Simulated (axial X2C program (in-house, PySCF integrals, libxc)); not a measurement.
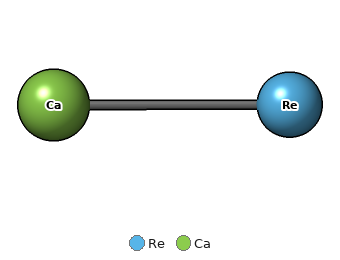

*The molecule at the reference distance of 2.846 Å.*

Run report: ReCa, relativistic diatomic calculation

- system: ReCa, single determinant with M_S = 5/2 and |Λ| = 1.
- method: HF, spin-free X2C-1e, Re dyall-cv3z, Ca dyall-cv3z (cores contracted) (axial X2C program (in-house, PySCF integrals, libxc))

**Outcome**

```tsv
quantity	value
outcome	not converged in a step after the SCF shown
largest ⟨S²⟩ along the curve	9.72
hardware	1 thread of AMD EPYC (Zen 3), 24 GiB of memory available, shared host
wall time	12 s
peak memory	0.76 GiB
```

**What went wrong**

The SCF whose log is shown converged, but a later step did not. The run therefore gave no full result. Hartree–Fock lacks correlation, so it usually binds too weakly. ⟨S²⟩ reaches 9.72 where a pure state of this multiplicity has 8.75, so the determinant is spin-contaminated.

**Input**
```
{"zs": [75, 20], "q": 0, "bas": ["dyall-cv3z", "dyall-cv3z"], "levels": ["PBE0", "HF", "PBE"], "cc": true, "r0": 3.02, "thr": -1.0, "nmax": 90, "npts": 10, "nst": 2, "ntry": 6}
```

The line is the task of a batch: nuclear charges, charge, bases, the levels to run, a first guess of the distance and further settings. This report covers HF without spin-orbit coupling. The log is that of the reference distance 2.846 Å.

The run was one of a batch that the task file lists, launched with:
```bash
python <driver script> task.json out
```

**Output**
```
spin-free X2C-1e  HF
basis functions 290  fitting functions 1234  grid points 5806
iter        total energy     max residual
   1     -17367.966442413     1.09e+00
   2     -17368.017003355     2.43e-02
   3     -17368.021533455     1.68e-01
   4     -17368.026045927     5.74e-02
   5     -17368.029353589     3.47e-02
   6     -17368.031796986     7.02e-02
   7     -17368.033094236     4.76e-02
   8     -17368.033974216     6.98e-03
   9     -17368.034080897     8.74e-03
  10     -17368.034130153     1.75e-03
  11     -17368.034135504     5.20e-04
  12     -17368.034137591     8.12e-04
  13     -17368.034138103     1.41e-04
  14     -17368.034138245     1.12e-04
  15     -17368.034138304     1.36e-04
  16     -17368.034138325     3.16e-05
  17     -17368.034138330     7.36e-06
  18     -17368.034138330     7.75e-06
  19     -17368.034138330     1.22e-06
converged
one-electron -24392.10891125  Coulomb 7112.33170510  exact exchange -367.16270041  xc functional 0.00000000  nuclear repulsion 278.90576823
correlated 9  virtual 367  natural virtual 90  E(MP2) -0.149361053  MP2 remainder -0.006532999
iter   CCSD correlation   residual
   1     -0.152096047   1.49e-01
   2     -0.162240696   8.79e-02
   3     -0.166696312   5.33e-02
   4     -0.169617748   3.36e-02
   5     -0.171270225   1.84e-02
   6     -0.171570135   8.84e-03
   7     -0.171824044   3.84e-03
   8     -0.171848914   1.37e-03
   9     -0.171854867   6.34e-04
  10     -0.171855010   2.44e-04
  11     -0.171855717   1.15e-04
  12     -0.171856415   5.06e-05
  13     -0.171857262   2.79e-05
  14     -0.171857657   1.27e-05
  15     -0.171857966   6.32e-06
  16     -0.171858167   3.65e-06
  17     -0.171858272   1.92e-06
  18     -0.171858305   1.08e-06
  19     -0.171858326   6.17e-07
  20     -0.171858339   3.05e-07
(T) -0.009357375404192143  T1 0.1301  D1 0.3176  max T2 0.058
```

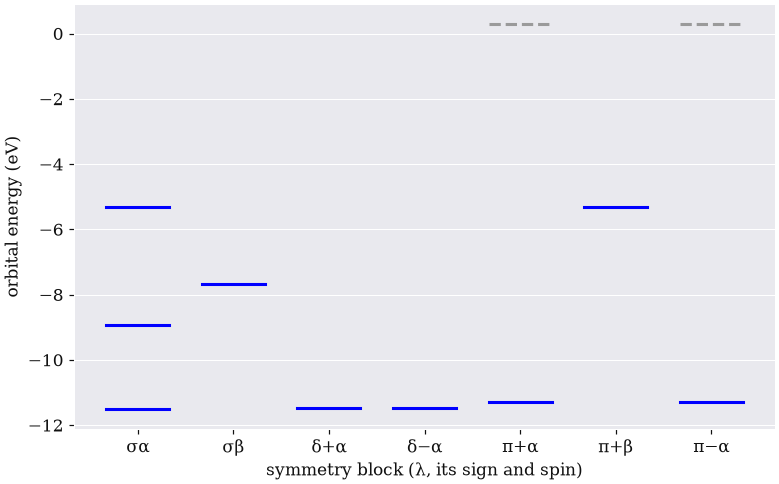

*Orbital energies near the frontier at 2.85 Å, filled (solid) and empty (dashed); a label such as π−α means λ = −1 and α spin.*

The highest filled orbital (σα; 54 % Ca s, 28 % Ca p) lies at −5.32 eV, the lowest empty one (π+α; 69 % Ca p, 31 % Re p) at 0.30 eV.
